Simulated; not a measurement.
# Run report: SnPH₅S, molecular dynamics (part 2 of 2)

The same run, continued: SnPH₅S; RKS r2SCAN-d3bjatm/def2-SVP. The geometry comes from this level: PBE0-D4/def2-TZVP.

Geometry of the input (Å):
```
P  -1.1427  0.6033  -1.5655
Sn 0.5891  0.0644  0.1537
S  0.4432  -2.3255  0.4322
H  -2.1822  0.6225  -0.5971
H  -0.9065  2.0012  -1.4472
H  0.3283  0.7739  1.6865
H  2.1369  0.4867  -0.4373
H  0.8260  -2.2835  1.7188
```

## Trajectory as extended XYZ, continued
```
8
Properties=species:S:1:pos:R:3:forces:R:3 step=9 time_fs=9.0 energy=-26031.70021 temperature=343.2
P    -1.1303    0.5635   -1.5437   -0.5259   0.8796  -0.4399
Sn    0.5900    0.0818    0.1563    1.0843   0.3240   0.5484
S     0.4228   -2.3611    0.4082    0.0244   0.3866  -0.0562
H    -2.2307    0.7059   -0.6166    0.3256   0.0673  -0.1691
H    -0.8688    2.0156   -1.6831   -0.1595  -0.9175   0.2795
H     0.5622    0.8378    1.7450   -0.2314  -0.3029  -0.3634
H     2.1694    0.6073   -0.4593   -0.5545  -0.3396   0.0689
H     0.7330   -2.2588    1.7156    0.0370  -0.0976   0.1318
8
Properties=species:S:1:pos:R:3:forces:R:3 step=10 time_fs=10.0 energy=-26031.64930 temperature=279.4
P    -1.1295    0.5592   -1.5419   -0.5367   0.9214  -0.4933
Sn    0.5901    0.0836    0.1567    1.3915   0.4596   0.6570
S     0.4206   -2.3647    0.4058    0.0053   0.4423  -0.1661
H    -2.2303    0.7192   -0.6202    0.3108   0.0526  -0.1480
H    -0.8664    2.0106   -1.7003   -0.1520  -0.9402   0.2930
H     0.5759    0.8470    1.7679   -0.2268  -0.4043  -0.5881
H     2.1974    0.6212   -0.4780   -0.8562  -0.4368   0.2013
H     0.7216   -2.2602    1.7108    0.0640  -0.0944   0.2443
8
Properties=species:S:1:pos:R:3:forces:R:3 step=11 time_fs=11.0 energy=-26031.61006 temperature=229.8
P    -1.1289    0.5552   -1.5403   -0.5289   0.8146  -0.5524
Sn    0.5903    0.0855    0.1572    1.5927   0.5236   0.7260
S     0.4184   -2.3682    0.4033    0.0012   0.4971  -0.2135
H    -2.2270    0.7330   -0.6251    0.2505   0.0404  -0.0929
H    -0.8654    1.9965   -1.7147   -0.1156  -0.8157   0.2832
H     0.5875    0.8524    1.7852   -0.2261  -0.4677  -0.7371
H     2.2172    0.6311   -0.4948   -1.0490  -0.4981   0.2936
H     0.7108   -2.2625    1.7084    0.0753  -0.0943   0.2932
8
Properties=species:S:1:pos:R:3:forces:R:3 step=12 time_fs=12.0 energy=-26031.59236 temperature=207.0
P    -1.1285    0.5515   -1.5389   -0.5119   0.5609  -0.6051
Sn    0.5907    0.0874    0.1576    1.6982   0.5216   0.7521
S     0.4162   -2.3716    0.4008    0.0145   0.5525  -0.1833
H    -2.2212    0.7472   -0.6310    0.1540   0.0320  -0.0119
H    -0.8655    1.9746   -1.7264   -0.0503  -0.5471   0.2464
H     0.5969    0.8532    1.7953   -0.2277  -0.4938  -0.8108
H     2.2270    0.6361   -0.5088   -1.1454  -0.5275   0.3493
H     0.7007   -2.2657    1.7088    0.0686  -0.0985   0.2633
8
Properties=species:S:1:pos:R:3:forces:R:3 step=13 time_fs=13.0 energy=-26031.59553 temperature=210.6
P    -1.1282    0.5479   -1.5376   -0.4996   0.1772  -0.6375
Sn    0.5912    0.0894    0.1582    1.7163   0.4586   0.7347
S     0.4141   -2.3748    0.3982    0.0418   0.6073  -0.0846
H    -2.2140    0.7616   -0.6370    0.0378   0.0272   0.0820
H    -0.8661    1.9475   -1.7357    0.0413  -0.1517   0.1819
H     0.6041    0.8494    1.7978   -0.2301  -0.4841  -0.8107
H     2.2257    0.6361   -0.5195   -1.1548  -0.5282   0.3707
H     0.6913   -2.2699    1.7117    0.0474  -0.1063   0.1636
8
Properties=species:S:1:pos:R:3:forces:R:3 step=14 time_fs=14.0 energy=-26031.61275 temperature=232.5
P    -1.1281    0.5444   -1.5366   -0.5059  -0.2843  -0.6389
Sn    0.5918    0.0914    0.1588    1.6482   0.3370   0.6746
S     0.4119   -2.3779    0.3956    0.0759   0.6588   0.0528
H    -2.2064    0.7764   -0.6422   -0.0756   0.0243   0.1711
H    -0.8663    1.9189   -1.7433    0.1503   0.3198   0.0958
H     0.6091    0.8409    1.7925   -0.2326  -0.4393  -0.7363
H     2.2135    0.6311   -0.5266   -1.0790  -0.5013   0.3571
H     0.6824   -2.2751    1.7162    0.0187  -0.1149   0.0237
8
Properties=species:S:1:pos:R:3:forces:R:3 step=15 time_fs=15.0 energy=-26031.63765 temperature=264.6
P    -1.1281    0.5407   -1.5357   -0.5368  -0.7217  -0.6076
Sn    0.5926    0.0935    0.1595    1.4884   0.1559   0.5750
S     0.4097   -2.3807    0.3930    0.1087   0.7033   0.1909
H    -2.1996    0.7914   -0.6457   -0.1618   0.0202   0.2361
H    -0.8651    1.8933   -1.7499    0.2570   0.7681   0.0048
H     0.6119    0.8281    1.7801   -0.2345  -0.3594  -0.5851
H     2.1909    0.6212   -0.5303   -0.9119  -0.4453   0.3042
H     0.6736   -2.2814    1.7208   -0.0091  -0.1211  -0.1181
8
Properties=species:S:1:pos:R:3:forces:R:3 step=16 time_fs=16.0 energy=-26031.66683 temperature=302.0
P    -1.1283    0.5369   -1.5351   -0.5850  -0.9980  -0.5551
Sn    0.5935    0.0955    0.1602    1.2268  -0.0864   0.4427
S     0.4076   -2.3833    0.3904    0.1331   0.7380   0.2946
H    -2.1943    0.8065   -0.6470   -0.2008   0.0113   0.2612
H    -0.8614    1.8751   -1.7566    0.3334   1.0596  -0.0655
H     0.6125    0.8120    1.7621   -0.2355  -0.2450  -0.3557
H     2.1595    0.6071   -0.5311   -0.6427  -0.3574   0.2049
H     0.6647   -2.2888    1.7244   -0.0294  -0.1222  -0.2270
8
Properties=species:S:1:pos:R:3:forces:R:3 step=17 time_fs=17.0 energy=-26031.69450 temperature=336.9
P    -1.1287    0.5328   -1.5346   -0.6341  -1.0032  -0.5001
Sn    0.5944    0.0976    0.1609    0.8569  -0.3871   0.2910
S     0.4056   -2.3857    0.3879    0.1452   0.7615   0.3401
H    -2.1909    0.8218   -0.6458   -0.1842  -0.0052   0.2396
H    -0.8546    1.8670   -1.7638    0.3540   1.0873  -0.0909
H     0.6108    0.7935    1.7407   -0.2358  -0.1004  -0.0541
H     2.1220    0.5895   -0.5300   -0.2637  -0.2360   0.0531
H     0.6555   -2.2974    1.7258   -0.0383  -0.1169  -0.2788
8
Properties=species:S:1:pos:R:3:forces:R:3 step=18 time_fs=18.0 energy=-26031.70695 temperature=352.0
P    -1.1292    0.5283   -1.5342   -0.6702  -0.7255  -0.4558
Sn    0.5955    0.0996    0.1617    0.3889  -0.7312   0.1419
S     0.4035   -2.3879    0.3856    0.1437   0.7742   0.3170
H    -2.1893    0.8371   -0.6423   -0.1182  -0.0300   0.1763
H    -0.8443    1.8694   -1.7720    0.3111   0.8404  -0.0638
H     0.6069    0.7740    1.7188   -0.2354   0.0633   0.2972
H     2.0819    0.5697   -0.5283    0.2148  -0.0857  -0.1499
H     0.6459   -2.3072    1.7245   -0.0347  -0.1054  -0.2628
8
Properties=species:S:1:pos:R:3:forces:R:3 step=19 time_fs=19.0 energy=-26031.68993 temperature=330.6
P    -1.1300    0.5236   -1.5341   -0.6883  -0.2598  -0.4239
Sn    0.5966    0.1016    0.1625   -0.1301  -1.0831   0.0227
S     0.4015   -2.3898    0.3833    0.1300   0.7782   0.2291
H    -2.1888    0.8521   -0.6371   -0.0216  -0.0614   0.0864
H    -0.8310    1.8797   -1.7807    0.2196   0.4125   0.0022
H     0.6006    0.7551    1.6997   -0.2338   0.2253   0.6505
H     2.0439    0.5490   -0.5281    0.7443   0.0773  -0.3843
H     0.6361   -2.3180    1.7207   -0.0200  -0.0891  -0.1827
8
Properties=species:S:1:pos:R:3:forces:R:3 step=20 time_fs=20.0 energy=-26031.64659 temperature=277.4
P    -1.1310    0.5188   -1.5340   -0.6897   0.2561  -0.3991
Sn    0.5977    0.1034    0.1633   -0.6047  -1.3852  -0.0441
S     0.3996   -2.3915    0.3811    0.1081   0.7765   0.0943
H    -2.1885    0.8665   -0.6311    0.0819  -0.0953  -0.0104
H    -0.8156    1.8941   -1.7895    0.1064  -0.0618   0.0821
H     0.5922    0.7383    1.6868   -0.2292   0.3571   0.9357
H     2.0129    0.5291   -0.5315    1.2251   0.2228  -0.6028
H     0.6260   -2.3296    1.7152    0.0021  -0.0702  -0.0557
8
Properties=species:S:1:pos:R:3:forces:R:3 step=21 time_fs=21.0 energy=-26031.60346 temperature=224.8
P    -1.1322    0.5141   -1.5341   -0.6746   0.7102  -0.3778
Sn    0.5987    0.1052    0.1641   -0.9092  -1.5749  -0.0540
S     0.3977   -2.3930    0.3789    0.0836   0.7726  -0.0565
H    -2.1874    0.8800   -0.6252    0.1700  -0.1261  -0.0952
H    -0.7993    1.9078   -1.7974   -0.0036  -0.4750   0.1536
H     0.5815    0.7250    1.6829   -0.2176   0.4306   1.0786
H     1.9937    0.5113   -0.5407    1.5251   0.3139  -0.7363
H     0.6159   -2.3419    1.7091    0.0263  -0.0512   0.0877
8
Properties=species:S:1:pos:R:3:forces:R:3 step=22 time_fs=22.0 energy=-26031.59150 temperature=210.5
P    -1.1337    0.5096   -1.5342   -0.6409   1.0398  -0.3603
Sn    0.5996    0.1068    0.1649   -0.9498  -1.6158  -0.0225
S     0.3958   -2.3942    0.3767    0.0631   0.7694  -0.1849
H    -2.1847    0.8923   -0.6202    0.2265  -0.1487  -0.1537
H    -0.7829    1.9170   -1.8039   -0.0942  -0.7693   0.2030
H     0.5688    0.7157    1.6893   -0.1945   0.4315   1.0344
H     1.9891    0.4965   -0.5570    1.5433   0.3274  -0.7253
H     0.6061   -2.3547    1.7038    0.0466  -0.0343   0.2093
8
Properties=species:S:1:pos:R:3:forces:R:3 step=23 time_fs=23.0 energy=-26031.61916 temperature=244.8
P    -1.1353    0.5054   -1.5345   -0.5872   1.2208  -0.3487
Sn    0.6005    0.1083    0.1656   -0.7275  -1.5226   0.0289
S     0.3939   -2.3953    0.3745    0.0519   0.7678  -0.2546
H    -2.1798    0.9032   -0.6166    0.2422  -0.1585  -0.1774
H    -0.7674    1.9189   -1.8085   -0.1567  -0.9244   0.2243
H     0.5542    0.7106    1.7056   -0.1570   0.3669   0.8129
H     1.9992    0.4848   -0.5802    1.2764   0.2701  -0.5587
H     0.5967   -2.3678    1.7006    0.0579  -0.0201   0.2734
8
Properties=species:S:1:pos:R:3:forces:R:3 step=24 time_fs=24.0 energy=-26031.66650 temperature=303.9
P    -1.1371    0.5016   -1.5349   -0.5164   1.2472  -0.3437
Sn    0.6013    0.1097    0.1664   -0.3382  -1.3516   0.0873
S     0.3920   -2.3960    0.3721    0.0526   0.7672  -0.2449
H    -2.1726    0.9126   -0.6147    0.2146  -0.1527  -0.1635
H    -0.7534    1.9119   -1.8109   -0.1861  -0.9372   0.2154
H     0.5380    0.7090    1.7297   -0.1066   0.2610   0.4731
H     2.0216    0.4757   -0.6088    0.8219   0.1738  -0.2831
H     0.5878   -2.3812    1.7000    0.0581  -0.0077   0.2593
8
Properties=species:S:1:pos:R:3:forces:R:3 step=25 time_fs=25.0 energy=-26031.70353 temperature=350.7
P    -1.1391    0.4982   -1.5355   -0.4379   1.1191  -0.3418
Sn    0.6021    0.1110    0.1672    0.0921  -1.1665   0.1475
S     0.3902   -2.3966    0.3697    0.0637   0.7653  -0.1594
H    -2.1634    0.9205   -0.6145    0.1476  -0.1305  -0.1147
H    -0.7412    1.8959   -1.8113   -0.1782  -0.8090   0.1758
H     0.5209    0.7099    1.7583   -0.0484   0.1425   0.0925
H     2.0518    0.4682   -0.6402    0.3124   0.0744   0.0292
H     0.5796   -2.3946    1.7018    0.0486   0.0047   0.1709
8
Properties=species:S:1:pos:R:3:forces:R:3 step=26 time_fs=26.0 energy=-26031.71006 temperature=359.7
P    -1.1412    0.4952   -1.5361   -0.3674   0.8420  -0.3355
Sn    0.6029    0.1122    0.1680    0.4695  -1.0111   0.2045
S     0.3883   -2.3969    0.3673    0.0808   0.7602  -0.0247
H    -2.1527    0.9272   -0.6153    0.0516  -0.0939  -0.0393
H    -0.7306    1.8722   -1.8099   -0.1291  -0.5440   0.1064
H     0.5032    0.7122    1.7879    0.0112   0.0338  -0.2640
H     2.0851    0.4614   -0.6713   -0.1504  -0.0056   0.3181
H     0.5717   -2.4080    1.7053    0.0338   0.0186   0.0345
8
Properties=species:S:1:pos:R:3:forces:R:3 step=27 time_fs=27.0 energy=-26031.68230 temperature=325.5
P    -1.1434    0.4924   -1.5368   -0.3228   0.4373  -0.3150
Sn    0.6038    0.1133    0.1688    0.7509  -0.9041   0.2519
S     0.3865   -2.3970    0.3648    0.0984   0.7506   0.1210
H    -2.1415    0.9330   -0.6165   -0.0572  -0.0477   0.0488
H    -0.7213    1.8432   -1.8076   -0.0389  -0.1599   0.0110
H     0.4857    0.7148    1.8150    0.0668  -0.0525  -0.5568
H     2.1170    0.4546   -0.6993   -0.5163  -0.0585   0.5510
H     0.5642   -2.4213    1.7091    0.0191   0.0347  -0.1118
8
Properties=species:S:1:pos:R:3:forces:R:3 step=28 time_fs=28.0 energy=-26031.63028 temperature=260.7
P    -1.1458    0.4897   -1.5376   -0.3158  -0.0401  -0.2728
Sn    0.6047    0.1143    0.1697    0.9308  -0.8465   0.2822
S     0.3847   -2.3969    0.3624    0.1116   0.7372   0.2401
H    -2.1309    0.9383   -0.6172   -0.1575   0.0005   0.1312
H    -0.7124    1.8127   -1.8051    0.0819   0.2948  -0.0993
H     0.4687    0.7169    1.8367    0.1150  -0.1121  -0.7696
H     2.1439    0.4472   -0.7222   -0.7749  -0.0858   0.7191
H     0.5569   -2.4342    1.7119    0.0089   0.0521  -0.2309
8
Properties=species:S:1:pos:R:3:forces:R:3 step=29 time_fs=29.0 energy=-26031.57367 temperature=190.1
P    -1.1482    0.4870   -1.5385   -0.3408  -0.4892  -0.2100
Sn    0.6056    0.1153    0.1705    1.0205  -0.8319   0.2900
S     0.3830   -2.3965    0.3600    0.1175   0.7213   0.3049
H    -2.1217    0.9437   -0.6166   -0.2278   0.0418   0.1878
H    -0.7026    1.7849   -1.8036    0.2052   0.7265  -0.2038
H     0.4529    0.7179    1.8512    0.1539  -0.1448  -0.8999
H     2.1635    0.4390   -0.7381   -0.9344  -0.0926   0.8262
H     0.5496   -2.4466    1.7124    0.0060   0.0690  -0.2952
8
Properties=species:S:1:pos:R:3:forces:R:3 step=30 time_fs=30.0 energy=-26031.53622 temperature=143.7
P    -1.1507    0.4842   -1.5395   -0.3700  -0.7787  -0.1389
Sn    0.6067    0.1162    0.1714    1.0335  -0.8524   0.2715
S     0.3812   -2.3960    0.3577    0.1149   0.7049   0.3012
H    -2.1147    0.9495   -0.6143   -0.2518   0.0682   0.2033
H    -0.6909    1.7641   -1.8040    0.2863   1.0103  -0.2746
H     0.4385    0.7175    1.8570    0.1824  -0.1520  -0.9499
H     2.1742    0.4299   -0.7462   -1.0065  -0.0835   0.8785
H     0.5424   -2.4584    1.7101    0.0111   0.0833  -0.2910
```

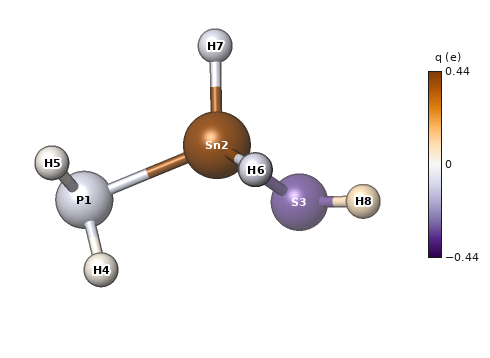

Figure 1. Mulliken charges, as the colour of each atom (ball-and-stick view, seen at a tilt; atoms are numbered from 1 in the order of the input). By element: P −0.08, Sn +0.41, S −0.33 and H −0.07 to +0.09 e.

## Key numbers

| quantity | value |
| --- | --- |
| outcome | finished |
| mean temperature over the second half | 280 K |
| trajectory | 30 steps, 30 fs |
| ensemble | nvt_nose_hoover |
| temperature in the input | 500 K |
| time step | 1 fs |
| potential energy (last step) | −26031.5362 eV |
| mean-field energy (last step) | −26031.4788 eV |
| dispersion energy (last step) | −0.0574 eV |
| SCF solution under orbital rotations (last step) | stable |
| largest force (length of the vector) (last step) | 1.367 eV/Å |
| dipole moment (last step) | 3.00 D |
| wall time | 71 s (CPU time 2.3 min) |
| peak memory | 0.39 GiB |

## Notes

So short a trajectory is not equilibrated. The mean temperature stays far from the 500 K of the thermostat over the second half: the run isn't equilibrated.

Hardware: 2 threads of AMD EPYC 7B13. The host was shared with other jobs. The program was a development build.
